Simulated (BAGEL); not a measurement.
**A workflow on SiH4O4 (orthosilicic acid)**

We compute the energy (HF/6-31G*), then the energy (NEVPT2(2,2)/6-31G*), then the energy (CASPT2(2,2)/6-31G*) of SiH4O4 (orthosilicic acid). 

Program for the calculation: BAGEL 1.2.2.

1 further run of the same task is left out (set aside as unsound or not needed).

### 1 The system as given

SiH4O4: 9 atoms, total charge 0, spin state singlet. SMILES: `O[Si](O)(O)O`. The Si2–O4 distance was set to 4.567 Å, away from the relaxed value. At this shape a bond of the SMILES string is far longer than usual.

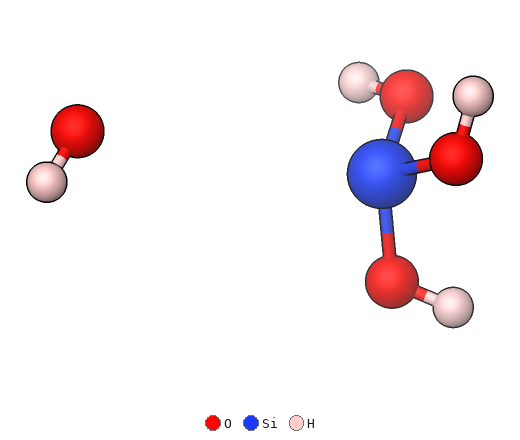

Viewed from a chosen angle; oxygen red, silicon blue, hydrogen pink.

### 2 The energy at HF/6-31G(d) (density fitting with svp-jkfit, spherical functions) (run 1)

The input, input.json:

```json
{ "bagel" : [

{
  "title" : "molecule",
  "basis" : "6-31gs.json",
  "df_basis" : "svp-jkfit",
  "angstrom" : true,
  "geometry" : [
    { "atom" : "O", "xyz" : [      -0.891381,       3.709064,      -0.949814 ] },
    { "atom" : "Si", "xyz" : [       0.077679,       2.932744,       0.107706 ] },
    { "atom" : "O", "xyz" : [       1.605279,       3.366394,      -0.264404 ] },
    { "atom" : "O", "xyz" : [      -0.043140,      -1.629280,      -0.059900 ] },
    { "atom" : "O", "xyz" : [      -0.437731,       3.352084,       1.597206 ] },
    { "atom" : "H", "xyz" : [      -0.561791,       3.802464,      -1.844584 ] },
    { "atom" : "H", "xyz" : [       2.303949,       2.797544,       0.061556 ] },
    { "atom" : "H", "xyz" : [      -0.768040,      -2.056130,       0.398680 ] },
    { "atom" : "H", "xyz" : [      -0.741121,       4.254134,       1.707786 ] }
  ]
},

{
  "title" : "hf"
},

{
  "title" : "print",
  "file" : "orbitals.molden",
  "orbitals" : true
}

]}
```

The basis set 6-31G* is read from a file made from the Basis Set Exchange's data (not shown).

Command:

```console
BAGEL_NUM_THREADS=1 BAGEL input.json > input.out
```

Standard output:

```text
* using 1 threads per process

  ===============================================================
  ===============================================================

  *** Geometry ***

  { "atom" : "O", "xyz" : [     -1.684466,      7.009115,     -1.794888 ] },
  { "atom" : "Si", "xyz" : [      0.146792,      5.542083,      0.203535 ] },
  { "atom" : "O", "xyz" : [      3.033538,      6.361563,     -0.499651 ] },
  { "atom" : "O", "xyz" : [     -0.081523,     -3.078893,     -0.113195 ] },
  { "atom" : "O", "xyz" : [     -0.827192,      6.334521,      3.018282 ] },
  { "atom" : "H", "xyz" : [     -1.061631,      7.185616,     -3.485759 ] },
  { "atom" : "H", "xyz" : [      4.353833,      5.286592,      0.116324 ] },
  { "atom" : "H", "xyz" : [     -1.451385,     -3.885523,      0.753396 ] },
  { "atom" : "H", "xyz" : [     -1.400516,      8.039148,      3.227248 ] },

  Number of auxiliary basis functions:      508

  Since a DF basis is specified, we compute 2- and 3-index integrals:
    o Being stored without compression. Storage requirement is 0.027 GB

  Number of basis functions:       82
  Number of electrons      :       50

    * METHOD: MOLECULE                             0.20

  *** RHF ***

  === Nuclear Repulsion ===
   221.6873562350

      * DIIS with orbital gradients will be used.

  === RHF iteration (6-31gs.json) ===
      0       -589.92405013          0.03234965           0.07
      1       -589.29401983          0.03578672           0.07
      2       -590.35818007          0.01410338           0.08
      3       -590.45614620          0.00667989           0.08
      4       -590.48823460          0.00246835           0.07
      5       -590.50968553          0.00143360           0.07
      6       -590.51890082          0.00188633           0.08
      7       -590.51977996          0.00233530           0.07
      8       -590.51966973          0.00232993           0.06
      9       -590.51928828          0.00247251           0.06
     10       -590.51987206          0.00222730           0.06
     11       -590.52050137          0.00165131           0.06
     12       -590.51975615          0.00154816           0.06
     13       -590.52231691          0.00023050           0.06
     14       -590.52235503          0.00034563           0.06
     15       -590.52248658          0.00014101           0.06
     16       -590.52258905          0.00012842           0.07
     17       -590.52271672          0.00011816           0.06
     18       -590.52315532          0.00027496           0.06
     19       -590.52313253          0.00010121           0.06
     20       -590.52342100          0.00009597           0.06
     21       -590.52345497          0.00014279           0.06
     22       -590.52350899          0.00027503           0.06
     23       -590.52354497          0.00018644           0.06
     24       -590.52356552          0.00017019           0.06
     25       -590.52359334          0.00001646           0.07
     26       -590.52359407          0.00000784           0.06
     27       -590.52359421          0.00000262           0.06
     28       -590.52359420          0.00000248           0.06
     29       -590.52359420          0.00000124           0.06
     30       -590.52359421          0.00000108           0.06
     31       -590.52359425          0.00000037           0.05
     32       -590.52359425          0.00000020           0.05
     33       -590.52359425          0.00000010           0.05
     34       -590.52359425          0.00000007           0.05
     35       -590.52359425          0.00000002           0.05
     36       -590.52359425          0.00000001           0.05
    * SCF iteration converged.

    * Permanent dipole moment:
           (   -0.246009,    -3.593963,    -0.054427) a.u.

    * METHOD: HF                                   2.42

    * METHOD: PRINT                                0.01

  ===============================================================
```

Run time: 3 s. Hardware: 1 thread of Intel Xeon 6975P-C (Granite Rapids), shared host; peak memory 0.15 GiB.

### 3 A single-point energy at NEVPT2(2,2)/6-31G(d) (density fitting with svp-jkfit, spherical functions) (run 2)

The input, input.json:

```json
{ "bagel" : [

{
  "title" : "molecule",
  "basis" : "6-31gs.json",
  "df_basis" : "svp-jkfit",
  "angstrom" : "true",
  "geometry" : [
    { "atom" : "O", "xyz" : [   -0.891381,    3.709064,   -0.949814 ] },
    { "atom" : "Si", "xyz" : [    0.077679,    2.932744,    0.107706 ] },
    { "atom" : "O", "xyz" : [    1.605279,    3.366394,   -0.264404 ] },
    { "atom" : "O", "xyz" : [   -0.043140,   -1.629280,   -0.059900 ] },
    { "atom" : "O", "xyz" : [   -0.437731,    3.352084,    1.597206 ] },
    { "atom" : "H", "xyz" : [   -0.561791,    3.802464,   -1.844584 ] },
    { "atom" : "H", "xyz" : [    2.303949,    2.797544,    0.061556 ] },
    { "atom" : "H", "xyz" : [   -0.768040,   -2.056130,    0.398680 ] },
    { "atom" : "H", "xyz" : [   -0.741121,    4.254134,    1.707786 ] }
  ]
},
{
  "title" : "hf",
  "charge" : 0
},
{
  "title" : "nevpt2",
  "nstate" : 1,
  "nact" : 2,
  "nclosed" : 24,
  "charge" : 0,
  "active" : [25, 26],
  "maxiter" : 200,
  "natocc" : "true",
  "ncore" : 9
},
{
  "title" : "print",
  "file" : "orbitals.molden",
  "orbitals" : "true"
}

]}
```

The basis set 6-31G* is read from a file made from the Basis Set Exchange's data (not shown).

Command:

```console
BAGEL_NUM_THREADS=1 BAGEL input.json > input.out
```

Standard output:

```text
* using 1 threads per process

  ===============================================================
  ===============================================================

  *** Geometry ***

  { "atom" : "O", "xyz" : [     -1.684466,      7.009115,     -1.794888 ] },
  { "atom" : "Si", "xyz" : [      0.146792,      5.542083,      0.203535 ] },
  { "atom" : "O", "xyz" : [      3.033538,      6.361563,     -0.499651 ] },
  { "atom" : "O", "xyz" : [     -0.081523,     -3.078893,     -0.113195 ] },
  { "atom" : "O", "xyz" : [     -0.827192,      6.334521,      3.018282 ] },
  { "atom" : "H", "xyz" : [     -1.061631,      7.185616,     -3.485759 ] },
  { "atom" : "H", "xyz" : [      4.353833,      5.286592,      0.116324 ] },
  { "atom" : "H", "xyz" : [     -1.451385,     -3.885523,      0.753396 ] },
  { "atom" : "H", "xyz" : [     -1.400516,      8.039148,      3.227248 ] },

  Number of auxiliary basis functions:      508

  Since a DF basis is specified, we compute 2- and 3-index integrals:
    o Being stored without compression. Storage requirement is 0.027 GB

  Number of basis functions:       82
  Number of electrons      :       50

    * METHOD: MOLECULE                             0.23

  *** RHF ***

  === Nuclear Repulsion ===
   221.6873562350

      * DIIS with orbital gradients will be used.

  === RHF iteration (6-31gs.json) ===
      0       -589.92405013          0.03234965           0.06
      1       -589.29401983          0.03578672           0.06
      2       -590.35818007          0.01410338           0.06
      3       -590.45614620          0.00667989           0.06
      4       -590.48823460          0.00246835           0.06
      5       -590.50968553          0.00143360           0.06
      6       -590.51890082          0.00188633           0.06
      7       -590.51977996          0.00233530           0.06
      8       -590.51966973          0.00232993           0.06
      9       -590.51928828          0.00247251           0.05
     10       -590.51987206          0.00222730           0.05
     11       -590.52050137          0.00165131           0.05
     12       -590.51975615          0.00154816           0.06
     13       -590.52231691          0.00023050           0.05
     14       -590.52235503          0.00034563           0.05
     15       -590.52248658          0.00014101           0.05
     16       -590.52258905          0.00012842           0.05
     17       -590.52271672          0.00011816           0.05
     18       -590.52315532          0.00027496           0.05
     19       -590.52313253          0.00010121           0.05
     20       -590.52342100          0.00009597           0.05
     21       -590.52345497          0.00014279           0.05
     22       -590.52350899          0.00027503           0.05
     23       -590.52354497          0.00018644           0.05
     24       -590.52356552          0.00017019           0.05
     25       -590.52359334          0.00001646           0.05
     26       -590.52359407          0.00000784           0.05
     27       -590.52359421          0.00000262           0.05
     28       -590.52359420          0.00000248           0.07
     29       -590.52359420          0.00000124           0.06
     30       -590.52359421          0.00000108           0.05
     31       -590.52359425          0.00000037           0.05
     32       -590.52359425          0.00000020           0.05
     33       -590.52359425          0.00000010           0.05
     34       -590.52359425          0.00000007           0.05
     35       -590.52359425          0.00000002           0.05
     36       -590.52359425          0.00000001           0.05
    * SCF iteration converged.

    * Permanent dipole moment:
           (   -0.246009,    -3.593963,    -0.054427) a.u.

    * METHOD: HF                                   2.14

    * freezing 9 orbitals
  ---------------------------
      CASSCF calculation
  ---------------------------

    ==== Active orbitals : =====
         Orbital 25
         Orbital 26
    ============================

    * nstate   :      1
    * nclosed  :     24
    * nact     :      2
    * nvirt    :     56
  === CASSCF iteration (6-31gs.json) ===

    * Using the second-order algorithm

      0  0      -590.66751620     1.70e-02      0.02

      1  0      -590.70667392     5.80e-04      0.35

      2  0      -590.70677743     6.21e-05      0.38

      3  0      -590.70677871     1.20e-05      0.37

      4  0      -590.70677875     2.31e-06      0.40

      5  0      -590.70677875     4.45e-07      0.43

      6  0      -590.70677875     8.58e-08      0.41

      7  0      -590.70677875     1.65e-08      0.39

      8  0      -590.70677875     3.11e-09      0.23

    * Second-order optimization converged. *

     guess   0:   closed 1.                   open ..

  === FCI iteration ===

      0  0      -590.47461101     1.30e-01      0.00
      1  0      -590.68589406     4.50e-02      0.00
      2  0 *    -590.70677875     5.06e-16      0.00

     * ci vector, state   0, <S^2> = 0.0000
       2.     0.7265040971
       .2    -0.6871621329

  === DF-NEVPT2 calculation ===

    * 3-index integral transformation done
    * assembly done

      NEVPT2 correlation energy:   -0.7417950807      0.16

          (+0)     -0.6573969577
          (+0)'    -0.0101126922
          (+1)     -0.0225609175
          (+1)'    -0.0000000000
          (+2)     -0.0000064381
          (-1)     -0.0517050259
          (-1)'     0.0000000000
          (-2)     -0.0000130493

      NEVPT2 total energy:       -591.4485738355

    * METHOD: NEVPT2                               3.38

    * METHOD: PRINT                                0.01

  ===============================================================
```

Wall time 6.3 s (1 thread of Intel Xeon 6975P-C (Granite Rapids), shared host); peak memory 0.15 GiB.

### 4 A single-point energy at CASPT2(2,2)/6-31G(d) (density fitting with svp-jkfit, spherical functions) (run 3)

The input, input.json:

```json
{ "bagel": [

{
  "title": "molecule",
  "basis": "6-31gs.json",
  "df_basis": "svp-jkfit",
  "angstrom": true,
  "geometry": [
    { "atom": "O", "xyz": [   -0.891381,    3.709064,   -0.949814 ] },
    { "atom": "Si", "xyz": [    0.077679,    2.932744,    0.107706 ] },
    { "atom": "O", "xyz": [    1.605279,    3.366394,   -0.264404 ] },
    { "atom": "O", "xyz": [   -0.043140,   -1.629280,   -0.059900 ] },
    { "atom": "O", "xyz": [   -0.437731,    3.352084,    1.597206 ] },
    { "atom": "H", "xyz": [   -0.561791,    3.802464,   -1.844584 ] },
    { "atom": "H", "xyz": [    2.303949,    2.797544,    0.061556 ] },
    { "atom": "H", "xyz": [   -0.768040,   -2.056130,    0.398680 ] },
    { "atom": "H", "xyz": [   -0.741121,    4.254134,    1.707786 ] }
  ]
},
{ "title": "hf" },
{ "title": "casscf", "nstate": 1, "nact": 2, "nclosed": 24, "active": [25, 26], "maxiter": 200, "natocc": true },
{ "title": "print", "file": "orbitals.molden", "orbitals": true },
{ "title": "smith", "method": "caspt2", "ms": true, "xms": true, "sssr": true, "shift": 0.2, "shift_imag": true, "ncore": 9 }

]}
```

The basis set 6-31G* is read from a file made from the Basis Set Exchange's data (not shown).

Command:

```console
BAGEL_NUM_THREADS=1 BAGEL input.json > input.out
```

Standard output:

```text
* using 1 threads per process

  ===============================================================
  ===============================================================

  *** Geometry ***

  { "atom" : "O", "xyz" : [     -1.684466,      7.009115,     -1.794888 ] },
  { "atom" : "Si", "xyz" : [      0.146792,      5.542083,      0.203535 ] },
  { "atom" : "O", "xyz" : [      3.033538,      6.361563,     -0.499651 ] },
  { "atom" : "O", "xyz" : [     -0.081523,     -3.078893,     -0.113195 ] },
  { "atom" : "O", "xyz" : [     -0.827192,      6.334521,      3.018282 ] },
  { "atom" : "H", "xyz" : [     -1.061631,      7.185616,     -3.485759 ] },
  { "atom" : "H", "xyz" : [      4.353833,      5.286592,      0.116324 ] },
  { "atom" : "H", "xyz" : [     -1.451385,     -3.885523,      0.753396 ] },
  { "atom" : "H", "xyz" : [     -1.400516,      8.039148,      3.227248 ] },

  Number of auxiliary basis functions:      508

  Since a DF basis is specified, we compute 2- and 3-index integrals:
    o Being stored without compression. Storage requirement is 0.027 GB

  Number of basis functions:       82
  Number of electrons      :       50

    * METHOD: MOLECULE                             0.19

  *** RHF ***

  === Nuclear Repulsion ===
   221.6873562350

      * DIIS with orbital gradients will be used.

  === RHF iteration (6-31gs.json) ===
      0       -589.92405013          0.03234965           0.06
      1       -589.29401983          0.03578672           0.06
      2       -590.35818007          0.01410338           0.06
      3       -590.45614620          0.00667989           0.06
      4       -590.48823460          0.00246835           0.06
      5       -590.50968553          0.00143360           0.06
      6       -590.51890082          0.00188633           0.06
      7       -590.51977996          0.00233530           0.06
      8       -590.51966973          0.00232993           0.06
      9       -590.51928828          0.00247251           0.06
     10       -590.51987206          0.00222730           0.06
     11       -590.52050137          0.00165131           0.05
     12       -590.51975615          0.00154816           0.05
     13       -590.52231691          0.00023050           0.05
     14       -590.52235503          0.00034563           0.05
     15       -590.52248658          0.00014101           0.06
     16       -590.52258905          0.00012842           0.05
     17       -590.52271672          0.00011816           0.05
     18       -590.52315532          0.00027496           0.05
     19       -590.52313253          0.00010121           0.05
     20       -590.52342100          0.00009597           0.05
     21       -590.52345497          0.00014279           0.05
     22       -590.52350899          0.00027503           0.05
     23       -590.52354497          0.00018644           0.05
     24       -590.52356552          0.00017019           0.05
     25       -590.52359334          0.00001646           0.05
     26       -590.52359407          0.00000784           0.05
     27       -590.52359421          0.00000262           0.05
     28       -590.52359420          0.00000248           0.05
     29       -590.52359420          0.00000124           0.05
     30       -590.52359421          0.00000108           0.07
     31       -590.52359425          0.00000037           0.05
     32       -590.52359425          0.00000020           0.05
     33       -590.52359425          0.00000010           0.05
     34       -590.52359425          0.00000007           0.05
     35       -590.52359425          0.00000002           0.05
     36       -590.52359425          0.00000001           0.05
    * SCF iteration converged.

    * Permanent dipole moment:
           (   -0.246009,    -3.593963,    -0.054427) a.u.

    * METHOD: HF                                   2.15

  ---------------------------
      CASSCF calculation
  ---------------------------

    ==== Active orbitals : =====
         Orbital 25
         Orbital 26
    ============================

    * nstate   :      1
    * nclosed  :     24
    * nact     :      2
    * nvirt    :     56
  === CASSCF iteration (6-31gs.json) ===

    * Using the second-order algorithm

      0  0      -590.66751620     1.70e-02      0.02

      1  0      -590.70667392     5.80e-04      0.35

      2  0      -590.70677743     6.21e-05      0.37

      3  0      -590.70677871     1.20e-05      0.37

      4  0      -590.70677875     2.31e-06      0.49

      5  0      -590.70677875     4.45e-07      0.61

      6  0      -590.70677875     8.58e-08      0.50

      7  0      -590.70677875     1.65e-08      0.48

      8  0      -590.70677875     3.11e-09      0.28

    * Second-order optimization converged. *

     guess   0:   closed 1.                   open ..

  === FCI iteration ===

      0  0      -590.47461101     1.30e-01      0.00
      1  0      -590.68589406     4.50e-02      0.00
      2  0 *    -590.70677875     5.06e-16      0.00

     * ci vector, state   0, <S^2> = 0.0000
       2.     0.7265040971
       .2    -0.6871621329

    * METHOD: CASSCF                               3.60

    * METHOD: PRINT                                0.01

  === SMITH program ===

    * freezing 9 orbitals

    * Approximate memory requirement for SMITH calulation per MPI process:
      o Storage requirement for T-amplitude, lambda, and residual is 0.03 GB
      o Storage requirement for MO integrals is 0.01 GB
    * Calculating and saving rdm4f

    * Zeroth order energy : state  0       -0.3471889927

    * CASPT2 iteration is performed using orthogonal basis

      -------------------------------------------  CASPT2 iteration  ---------------------------------------------------
       #      aibj      arbs      arbi      airj      risj      airs      arst      rist         Etot      error   time
      ------------------------------------------------------------------------------------------------------------------

       0  -0.65545  -0.00002  -0.05685  -0.02489  -0.00001  -0.00998   0.00000   0.00000   -0.7471975  0.0004319   0.12
       1  -0.65546  -0.00002  -0.05690  -0.02490  -0.00001  -0.01001  -0.00000   0.00000   -0.7472979  0.0000318   0.10
       2  -0.65546  -0.00002  -0.05690  -0.02490  -0.00001  -0.01001  -0.00000  -0.00000   -0.7472985  0.0000030   0.10
       3  -0.65546  -0.00002  -0.05690  -0.02490  -0.00001  -0.01001  -0.00000  -0.00000   -0.7472986  0.0000004   0.10

      ------------------------------------------------------------------------------------------------------------------

    * CASPT2 energy : state  0     -591.4567477839
        w/o shift correction       -591.4540773126
        reference weight              0.8269187596

    * METHOD: SMITH                                0.69

  ===============================================================
```

It took 7.2 s on 1 thread of Intel Xeon 6975P-C (Granite Rapids), shared host; peak memory 0.21 GiB.

### 5 Outcome

| quantity | value |
| --- | --- |
| run 1, HF/6-31G*: total energy | -590.52359 Eh |
| run 1, HF/6-31G*: dipole moment | 9.16 D |
| run 1, HF/6-31G*: HOMO energy | -6.58 eV |
| run 1, HF/6-31G*: LUMO energy | -2.40 eV |
| run 1, HF/6-31G*: HOMO–LUMO gap | 4.18 eV |
| run 2, NEVPT2(2,2)/6-31G*: total energy | -591.44857 Eh |
| run 3, CASPT2(2,2)/6-31G*: total energy | -591.45675 Eh |

One bond (run 1, HF/6-31G*) is far stretched, which a spin-restricted single reference describes badly; a broken-symmetry solution may lie lower.
